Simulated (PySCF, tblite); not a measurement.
# C₆H₁₀BFO: geometry, infrared bands and NMR shifts

Aim: predict the infrared bands and NMR shifts of C₆H₁₀BFO (`FCOC1=CCCBC1`).

Programs: tblite 0.8.0 and PySCF 2.14.0, with density-fitted response routines of our own. Each step states its level of theory. These are calculated values for one molecule in the gas phase, unless marked as measured. Atoms count from 0, in the outputs and in this text.

### 1 Starting geometry

19 atoms, charge 0, multiplicity 1; geometry from: force field or distance geometry start.

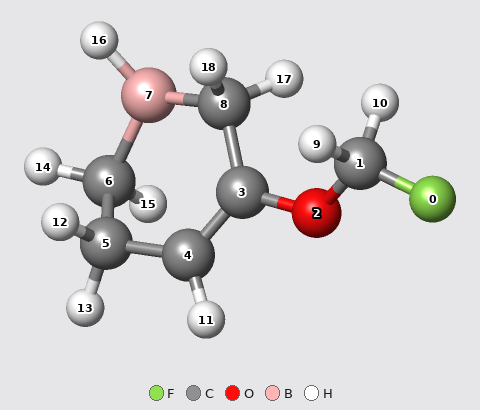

The starting geometry (fluorine green, carbon grey, oxygen red, boron pink, hydrogen white), atoms numbered; sticks join atoms by distance.

### 2 Relaxing the molecule with GFN2-xTB

Job settings and geometry (Å):

```
{"job": {"kind": "relax", "xc": "GFN2-xTB", "basis": "xTB"}, "charge": 0, "multiplicity": 1}
F     -4.013800    -0.231600    -1.464600
C     -2.993300    -0.082200    -0.570900
O     -1.703300    -0.144800    -1.117500
C     -0.512300    -0.018500    -0.444400
C      0.469900     0.603900    -1.077800
C      1.812500     0.810400    -0.491400
C      2.312700    -0.333900     0.320700
B      1.173700    -0.661700     1.400900
C     -0.326600    -0.571200     0.927100
H     -3.142900     0.871000     0.014300
H     -3.071400    -0.942100     0.170000
H      0.267700     0.983200    -2.097700
H      1.716600     1.756300     0.133100
H      2.526400     1.019600    -1.345700
H      3.243300    -0.046800     0.884200
H      2.518000    -1.234000    -0.287000
H      1.388400    -0.270900     2.499200
H     -0.779900    -1.599400     0.923300
H     -0.895400     0.102000     1.616800
```

Run with:

```
OMP_NUM_THREADS=1 python probes_run.py task.json out
```

This one command runs all jobs of the session in turn.

Output:

```text
step      E/eV     max force
  0    -759.64377    2.375
  1    -759.97338    1.346
  2    -760.09673    0.925
  3    -760.18488    0.652
  4    -760.22943    0.426
  5    -760.24831    0.332
  6    -760.26419    0.371
  7    -760.28291    0.359
  8    -760.30197    0.302
  9    -760.31937    0.341
 10    -760.33466    0.282
 11    -760.34893    0.262
 12    -760.36240    0.277
 13    -760.37321    0.259
 14    -760.38091    0.171
 15    -760.38731    0.197
 16    -760.39313    0.191
 17    -760.39761    0.123
 18    -760.40020    0.095
 19    -760.40167    0.090
 20    -760.40291    0.088
 21    -760.40409    0.079
 22    -760.40502    0.067
 23    -760.40577    0.075
 24    -760.40660    0.074
 25    -760.40780    0.074
 26    -760.40937    0.102
 27    -760.41094    0.097
 28    -760.41225    0.082
 29    -760.41340    0.076
 30    -760.41465    0.076
 31    -760.41618    0.107
 32    -760.41801    0.116
 33    -760.42007    0.107
 34    -760.42214    0.097
 35    -760.42394    0.083
 36    -760.42541    0.091
 37    -760.42675    0.097
 38    -760.42811    0.090
 39    -760.42950    0.092
 40    -760.43074    0.067
 41    -760.43175    0.086
 42    -760.43266    0.078
 43    -760.43347    0.074
 44    -760.43397    0.055
 45    -760.43432    0.055
 46    -760.43464    0.058
 47    -760.43505    0.059
 48    -760.43560    0.074
 49    -760.43618    0.061
 50    -760.43661    0.039
 51    -760.43688    0.040
 52    -760.43707    0.035
 53    -760.43723    0.029
 54    -760.43733    0.021
 55    -760.43740    0.022
 56    -760.43747    0.023
 57    -760.43755    0.025
 58    -760.43764    0.022
 59    -760.43774    0.027
 60    -760.43785    0.030
 61    -760.43801    0.027
 62    -760.43822    0.035
 63    -760.43847    0.043
 64    -760.43874    0.046
 65    -760.43911    0.049
 66    -760.43966    0.059
 67    -760.44048    0.078
 68    -760.44157    0.097
 69    -760.44287    0.102
 70    -760.44439    0.096
 71    -760.44648    0.124
 72    -760.44065    0.523
 73    -760.45062    0.141
 74    -760.45329    0.125
 75    -760.42072    1.035
 76    -760.45659    0.076
 77    -760.45846    0.094
 78    -760.45581    0.655
 79    -760.46377    0.117
 80    -760.46651    0.152
 81    -760.44455    0.975
 82    -760.47196    0.143
 83    -760.47539    0.158
 84    -760.46206    0.871
 85    -760.48354    0.145
 86    -760.48764    0.152
 87    -760.46990    0.933
 88    -760.49510    0.128
 89    -760.49908    0.144
 90    -760.49316    0.807
 91    -760.50985    0.166
 92    -760.51497    0.174
 93    -760.51487    0.747
 94    -760.53019    0.141
 95    -760.53600    0.166
 96    -760.53370    0.685
 97    -760.54948    0.144
 98    -760.55325    0.140
 99    -760.55235    0.429
100    -760.56169    0.117
101    -760.56435    0.112
102    -760.57120    0.128
103    -760.57338    0.113
104    -760.57613    0.134
105    -760.57843    0.096
106    -760.57966    0.070
107    -760.58038    0.053
108    -760.58109    0.054
109    -760.58170    0.058
110    -760.58225    0.075
111    -760.58282    0.086
112    -760.58372    0.092
113    -760.58484    0.080
114    -760.58627    0.102
115    -760.58786    0.084
116    -760.58981    0.098
117    -760.59215    0.108
118    -760.59379    0.112
119    -760.59555    0.112
120    -760.59725    0.114
121    -760.59892    0.077
122    -760.60012    0.077
123    -760.60099    0.076
124    -760.60170    0.064
125    -760.60254    0.073
126    -760.60322    0.076
127    -760.60378    0.050
128    -760.60435    0.045
129    -760.60486    0.042
130    -760.60524    0.040
131    -760.60558    0.053
132    -760.60598    0.048
133    -760.60649    0.065
134    -760.60718    0.066
135    -760.60785    0.064
136    -760.60853    0.062
137    -760.60933    0.061
138    -760.61034    0.074
139    -760.61131    0.060
140    -760.61201    0.052
141    -760.61251    0.050
142    -760.61294    0.037
143    -760.61334    0.052
144    -760.61371    0.056
145    -760.61406    0.035
146    -760.61441    0.034
147    -760.61458    0.041
148    -760.61471    0.041
149    -760.61482    0.019
150    -760.61488    0.012
151    -760.61491    0.011
152    -760.61494    0.010
153    -760.61497    0.010
154    -760.61501    0.013
155    -760.61506    0.014
156    -760.61511    0.015
157    -760.61515    0.016
158    -760.61519    0.017
159    -760.61523    0.017
160    -760.61529    0.023
161    -760.61536    0.022
162    -760.61544    0.020
163    -760.61554    0.021
164    -760.61567    0.027
165    -760.61587    0.034
166    -760.61612    0.037
167    -760.61637    0.032
168    -760.61659    0.034
169    -760.61676    0.032
170    -760.61690    0.031
171    -760.61702    0.029
172    -760.61719    0.031
173    -760.61740    0.030
174    -760.61764    0.046
175    -760.61777    0.037
176    -760.61793    0.034
177    -760.61810    0.026
178    -760.61824    0.029
179    -760.61839    0.022
180    -760.61850    0.029
181    -760.61861    0.020
182    -760.61868    0.021
183    -760.61875    0.016
184    -760.61879    0.012
185    -760.61882    0.010
186    -760.61883    0.009
```

Along the way: (not every step is listed)

| step | energy from step 0 (eV) | largest force (eV/Å) |
| --- | --- | --- |
| 0 | 0.0000 | 2.3752 |
| 1 | -0.3296 | 1.3464 |
| 2 | -0.4530 | 0.9255 |
| 3 | -0.5411 | 0.6518 |
| 4 | -0.5857 | 0.4263 |
| 5 | -0.6045 | 0.3321 |
| 6 | -0.6204 | 0.3711 |
| 7 | -0.6391 | 0.3593 |
| 8 | -0.6582 | 0.3018 |
| 25 | -0.7640 | 0.0739 |
| 42 | -0.7889 | 0.0782 |
| 59 | -0.7940 | 0.0275 |
| 76 | -0.8128 | 0.0757 |
| 93 | -0.8711 | 0.7466 |
| 110 | -0.9385 | 0.0748 |
| 127 | -0.9600 | 0.0497 |
| 144 | -0.9699 | 0.0559 |
| 161 | -0.9716 | 0.0224 |
| 178 | -0.9745 | 0.0288 |
| 181 | -0.9748 | 0.0201 |
| 182 | -0.9749 | 0.0206 |
| 183 | -0.9750 | 0.0161 |
| 184 | -0.9750 | 0.0117 |
| 185 | -0.9751 | 0.0103 |
| 186 | -0.9751 | 0.0085 |

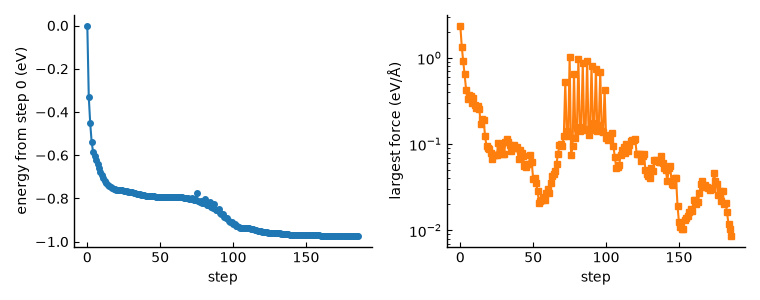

Energy and largest force along the relaxation.

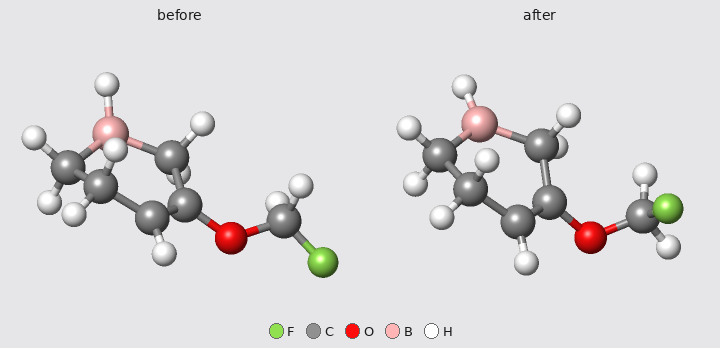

The geometry before (left) and after (right).

Distances of close pairs at the start and the end, largest changes first:

| bond | before (Å) | after (Å) | change (Å) |
| --- | --- | --- | --- |
| C5–C6 | 1.490 | 1.536 | +0.046 |
| C5–H12 | 1.138 | 1.095 | -0.043 |
| C1–H10 | 1.138 | 1.096 | -0.042 |
| C5–H13 | 1.133 | 1.092 | -0.041 |
| C1–O2 | 1.402 | 1.362 | -0.040 |
| C6–B7 | 1.604 | 1.565 | -0.039 |
| C6–H14 | 1.125 | 1.091 | -0.034 |
| O2–C3 | 1.374 | 1.404 | +0.030 |

The final coordinates are the input of the step that follows.

### 3 Harmonic vibrations with GFN2-xTB

Job settings and geometry (Å):

```
{"job": {"kind": "ir", "xc": "GFN2-xTB", "basis": "xTB"}, "charge": 0, "multiplicity": 1}
F     -3.125671     1.059993    -0.749835
C     -2.879443    -0.280161    -0.519417
O     -1.688037    -0.664968    -1.056388
C     -0.522470    -0.169243    -0.451164
C      0.407158     0.372675    -1.225360
C      1.722895     0.845709    -0.688994
C      2.242311    -0.071625     0.428312
B      1.148224    -0.483297     1.468972
C     -0.361891    -0.354734     1.030774
H     -2.951016    -0.405126     0.572687
H     -3.670172    -0.837937    -1.033667
H      0.220198     0.479482    -2.282513
H      1.599758     1.855378    -0.283486
H      2.448052     0.910560    -1.502671
H      3.134266     0.370788     0.875567
H      2.582986    -1.008991    -0.028192
H      1.421564    -0.907261     2.525652
H     -0.952555    -1.215019     1.359700
H     -0.785962     0.513028     1.552561
```

Output:

```text
mode    cm-1     km/mol
  1      25.2      3.69
  2      67.2      2.82
  3     104.3      3.17
  4     141.5      5.24
  5     224.6      3.95
  6     265.3      0.91
  7     379.5      4.29
  8     403.6      5.91
  9     442.2      9.92
 10     487.4      5.82
 11     530.9      2.53
 12     575.2     16.69
 13     622.2      9.31
 14     718.4     15.13
 15     794.4     79.09
 16     820.6     24.60
 17     835.1     32.53
 18     868.5     44.44
 19     904.1      9.20
 20     937.5    172.77
 21     955.9     31.14
 22    1000.9      8.98
 23    1048.7     11.63
 24    1087.5     36.87
 25    1102.1     87.77
 26    1107.3     28.13
 27    1120.2     43.57
 28    1143.7    160.96
 29    1178.1    159.22
 30    1204.1      6.01
 31    1242.6      4.63
 32    1252.5     29.60
 33    1284.8      3.87
 34    1308.9     65.00
 35    1328.7     13.98
 36    1341.9      8.05
 37    1418.4      3.93
 38    1438.7      6.00
 39    1446.3     13.54
 40    1486.1      0.42
 41    1731.5     32.09
 42    2638.1    145.07
 43    2871.8     45.27
 44    2899.4     16.57
 45    2919.3      3.66
 46    2933.2     57.42
 47    2952.3     33.07
 48    2957.9     31.25
 49    2976.3     40.22
 50    2985.6     60.13
 51    3097.5     29.75
```

Which atoms move in the most intense modes:

| cm⁻¹ | km/mol | atoms |
| --- | --- | --- |
| 794 | 79.1 | C8 20 %, B7 11 % |
| 938 | 172.8 | C1 59 %, F0 36 % |
| 1102 | 87.8 | C1 22 %, O2 21 %, H18 13 % |
| 1144 | 161.0 | O2 27 %, C3 22 %, H18 13 %, C1 11 % |
| 1178 | 159.2 | B7 45 %, H16 11 % |
| 1309 | 65.0 | H11 23 %, C3 23 %, C8 18 %, H17 14 % |
| 2638 | 145.1 | H16 92 % |
| 2986 | 60.1 | H14 79 %, H13 11 % |

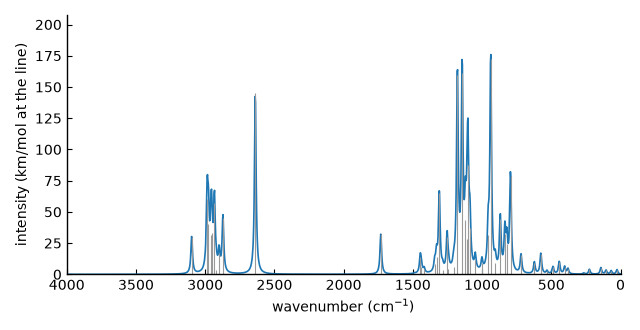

The infrared spectrum from these modes, unscaled. Lines are broadened to a width of 14 cm⁻¹ (Lorentzian).

### 4 Shielding tensors: PBE0/pcSseg-1

The job, as its differences from that of step 3:

```diff
@@ -1,2 +1,2 @@
-{"job": {"kind": "ir", "xc": "GFN2-xTB", "basis": "xTB"}, "charge": 0, "multiplicity": 1}
+{"job": {"kind": "nmr", "xc": "PBE0", "basis": "pcSseg-1"}, "charge": 0, "multiplicity": 1}
 F     -3.125671     1.059993    -0.749835
```

Method: GIAO PBE0/pcSseg-1 NMR shielding, non-relativistic, gas phase.

Output:

```text
coarse grid: 15976 points
cycle   1  E = -433.8226478284  dE =  1.256e+00  |g| = 7.464e-01  |ddm| = 3.876e+00
cycle   2  E = -433.7554697966  dE =  6.718e-02  |g| = 9.860e-01  |ddm| = 1.181e+00
cycle   3  E = -433.9297687715  dE = -1.743e-01  |g| = 8.114e-02  |ddm| = 6.874e-01
cycle   4  E = -433.9307277636  dE = -9.590e-04  |g| = 4.847e-02  |ddm| = 1.044e-01
cycle   5  E = -433.9312814000  dE = -5.536e-04  |g| = 1.216e-02  |ddm| = 5.008e-02
cycle   6  E = -433.9313093635  dE = -2.796e-05  |g| = 4.930e-03  |ddm| = 1.217e-02
cycle   7  E = -433.9313147031  dE = -5.340e-06  |g| = 6.864e-04  |ddm| = 4.439e-03
final grid: 154992 points
cycle   8  E = -434.0011167220  dE = -5.170e-05  |g| = 1.256e-02  |ddm| = 3.836e-02
cycle   9  E = -434.0010863905  dE =  3.033e-05  |g| = 1.801e-02  |ddm| = 2.229e-02
cycle  10  E = -434.0011487928  dE = -6.240e-05  |g| = 1.618e-03  |ddm| = 1.331e-02
cycle  11  E = -434.0011493246  dE = -5.318e-07  |g| = 4.093e-04  |ddm| = 1.637e-03
cycle  12  E = -434.0011493521  dE = -2.745e-08  |g| = 1.585e-04  |ddm| = 4.195e-04
cycle  13  E = -434.0011493570  dE = -4.936e-09  |g| = 4.396e-05  |ddm| = 1.435e-04
cycle  14  E = -434.0011493574  dE = -4.192e-10  |g| = 1.460e-05  |ddm| = 4.559e-05
converged SCF energy = -434.0011493574

GIAO shielding tensors (ppm)
atom      isotropic    diamagn.    paramagn.     s11        s22        s33       span
  0 F      337.976     474.041    -136.065    234.328    347.938    431.663    197.336
  1 C       85.066     237.880    -152.814     57.370     81.872    115.956     58.586
  2 O      171.711     398.885    -227.174    109.769    144.058    261.306    151.537
  3 C       28.734     257.591    -228.857    -77.408     71.966     91.643    169.051
  4 C       65.466     255.478    -190.011    -32.456     77.681    151.175    183.631
  5 C      162.317     247.928     -85.611    151.291    161.601    174.059     22.769
  6 C      156.889     251.381     -94.492    134.175    153.763    182.731     48.556
  7 B        9.791     187.599    -177.808    -69.973    -20.543    119.888    189.861
  8 C      158.250     253.870     -95.620    132.956    159.163    182.631     49.674
  9 H       25.741      28.768      -3.028     21.858     26.842     28.522      6.664
 10 H       26.018      26.384      -0.366     21.753     25.645     30.655      8.902
 11 H       25.615      32.761      -7.145     22.894     25.183     28.769      5.875
 12 H       29.452      30.730      -1.278     24.855     27.903     35.596     10.741
 13 H       29.235      29.783      -0.548     23.798     28.268     35.639     11.841
 14 H       29.565      28.712       0.854     24.756     28.256     35.684     10.927
 15 H       30.734      29.600       1.134     25.806     28.934     37.462     11.656
 16 H       23.448      29.002      -5.554     18.155     25.627     26.564      8.409
 17 H       29.293      31.152      -1.860     24.726     28.780     34.372      9.646
 18 H       29.615      30.813      -1.197     25.385     27.832     35.629     10.244
```

Run time: 81 s. Hardware: 1 thread of Arm Neoverse N1, shared host; peak memory 0.92 GiB.

Shifts follow as δ = σ(reference) − σ, with reference shieldings (ppm) from runs at the same level and on the same kind of geometry: ¹H TMS 31.72, ¹³C TMS 186.9, ¹⁹F CFCl3 170.9, ¹⁷O H2O 336.1, ¹¹B BF3·OEt2 100.1. The references are single molecules in the gas phase, so shifts against H2O, NH3, PH3, H3PO4 or CFCl3 are not on the usual liquid scales and can be off by tens of ppm. Atoms listed in one row are averaged.

| atoms | environment | σ (ppm) | δ (ppm) | δ scaled to CDCl3 |
| --- | --- | --- | --- | --- |
| C3 | alkene carbon bearing oxygen | 28.7 | 158.2 | 152.5 |
| C4 | β carbon of an enol-ether or enamine type C=C | 65.5 | 121.5 | 116.6 |
| C1 | sp3 CH2 bonded to F and O | 85.1 | 101.9 | 97.5 |
| C6 | sp3 CH2 bonded to B | 156.9 | 30.0 | 27.4 |
| C8 | allylic sp3 CH2 bonded to B | 158.3 | 28.7 | 26.1 |
| C5 | allylic sp3 CH2 | 162.3 | 24.6 | 22.1 |
| H16 | hydrogen on a boron bonded to 2 C, in a 6-membered ring | 23.45 | 8.27 | – |
| H11 | hydrogen on a β carbon of an enol-ether or enamine type C=C | 25.62 | 6.10 | 5.86 |
| H9, H10 | hydrogen on an sp3 CH2 bonded to F and O | 25.88 | 5.84 | 5.61 |
| H12, H13 | hydrogen on an allylic sp3 CH2 | 29.34 | 2.37 | 2.34 |
| H17, H18 | hydrogen on an allylic sp3 CH2 bonded to B | 29.45 | 2.26 | 2.24 |
| H14, H15 | hydrogen on an sp3 CH2 bonded to B | 30.15 | 1.57 | 1.58 |
| F0 | fluorine on an sp3 carbon | 338.0 | -167.0 | – |
| O2 | ether oxygen | 171.7 | 164.4 | – |
| B7 | boron bonded to 2 C, H, in a 6-membered ring | 9.8 | 90.3 | – |

The scaled column applies a straight-line fit of computed shieldings to shifts measured in CDCl3, and one for carbons that bear F (root-mean-square error 0.16 ppm for H, 1.9 ppm for C).

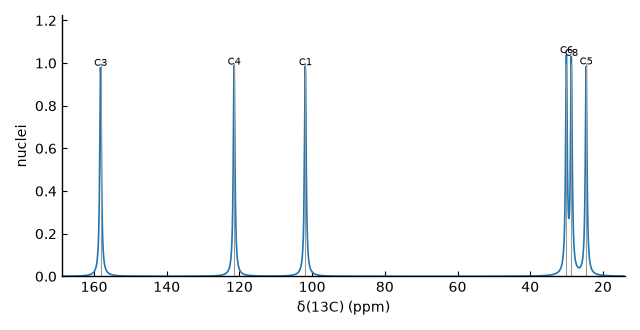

¹³C lines at the computed shifts, without couplings. Lines are broadened to a width of 0.53 ppm (Lorentzian).

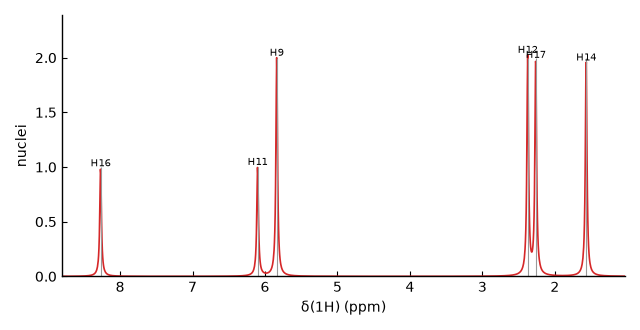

¹H lines at the computed shifts, without couplings. Lines are broadened to a width of 0.03 ppm (Lorentzian).

The run also stored atomic charges by several schemes (e):

| atoms | Mulliken | IAO | Hirshfeld | ESP fit |
| --- | --- | --- | --- | --- |
| F0 | -0.34 | -0.34 | -0.14 | -0.28 |
| C1 | 0.38 | 0.22 | 0.09 | 0.38 |
| O2 | -0.48 | -0.35 | -0.12 | -0.43 |
| C3 | 0.08 | 0.18 | 0.06 | 0.37 |
| C4 | -0.15 | -0.20 | -0.07 | -0.45 |
| C5 | -0.15 | -0.26 | -0.07 | 0.13 |
| C6 | -0.48 | -0.41 | -0.14 | -0.26 |
| B7 | 0.44 | 0.22 | 0.19 | 0.45 |
| C8 | -0.45 | -0.44 | -0.15 | -0.42 |

IAO charges:

F0 -0.34; C1 0.22; O2 -0.35; C3 0.18; C4 -0.20; C5 -0.26; C6 -0.41; B7 0.22; C8 -0.44; H9 0.12; H10 0.16; H11 0.16; H12 0.14; H13 0.14; H14 0.15; H15 0.17; H16 0.01; H17 0.16; H18 0.17

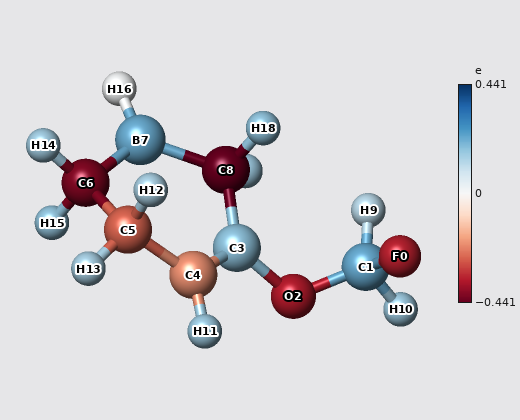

IAO charges, as colours on the atoms.

Mayer bond orders: F0–C1 0.90, C1–O2 1.04, O2–C3 0.88, C3–C4 1.90, C4–C5 1.04, C5–C6 1.05, C6–B7 1.00, B7–C8 0.95, C8–C3 1.06.

Ring of atoms C3, C4, C5, C6, B7, C8: NICS(0) 1.4, NICS(1) -1.8, NICS(1)zz 0.5 ppm (means of both faces).

Orbitals, density, ELF and potential are computed afterwards from the orbital file.

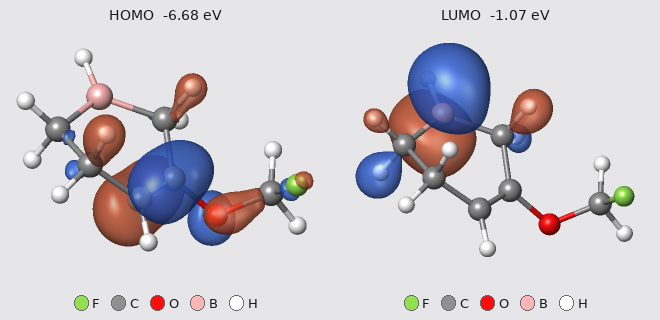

Frontier orbitals at PBE0/pcSseg-1; each surface holds 70 % of the orbital's density, blue and red mark the sign.

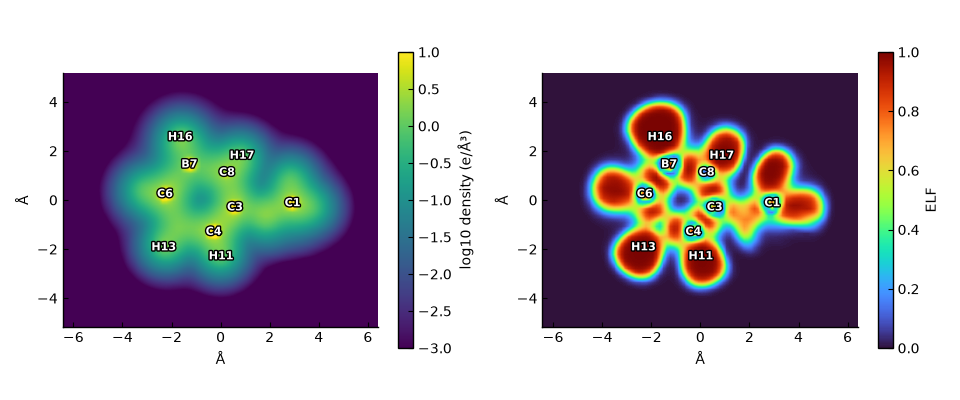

Density (left) and ELF (right) in a plane through or near 10 of the atoms.

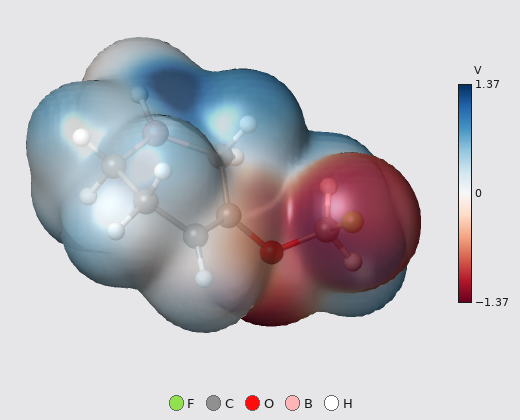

The potential that a unit positive charge feels on the 0.002 e/bohr³ surface, from -1.26 V near F0 to 1.37 V near B7.

### 5 What came out

```
                                                              quantity                                      value
                             strongest single infrared mode (GFN2-xTB)                       938 cm⁻¹, 173 km/mol
                                          zero-point energy (GFN2-xTB)                              93.8 kcal/mol
                                ¹³C shifts against TMS (PBE0/pcSseg-1)  158.2, 121.5, 101.9, 30.0, 28.7, 24.6 ppm
¹H shifts against TMS (PBE0/pcSseg-1, means over atoms taken as alike)     8.27, 6.10, 5.84, 2.37, 2.26, 1.57 ppm
                              ¹⁹F shifts against CFCl3 (PBE0/pcSseg-1)                                 -167.0 ppm
                                ¹⁷O shifts against H2O (PBE0/pcSseg-1)                                  164.4 ppm
                           ¹¹B shifts against BF3·OEt2 (PBE0/pcSseg-1)                                   90.3 ppm
                                 surface potential, least and greatest                         -1.26 V and 1.37 V
```

What this shows: Over 186 steps the energy fell by 0.975 eV; of the close pairs, C5–C6 changed most, 1.490 to 1.536 Å. All 51 modes are real, so the xTB geometry is a minimum. The strongest single mode, at 938 cm⁻¹, moves mainly C1 and F0. Unscaled tight-binding wavenumbers are off by several per cent, some by more. Its intensities can rank the bands wrongly. C3 (alkene carbon bearing oxygen) lies farthest downfield among carbon, at 158.2 ppm; an sp2 carbon further deshielded by the attached heteroatom. By nearest atom (PBE0/pcSseg-1), the HOMO sits on C3, C4 about 31 % each; O2 13 % and the LUMO on B7 54 %; H16 15 %.
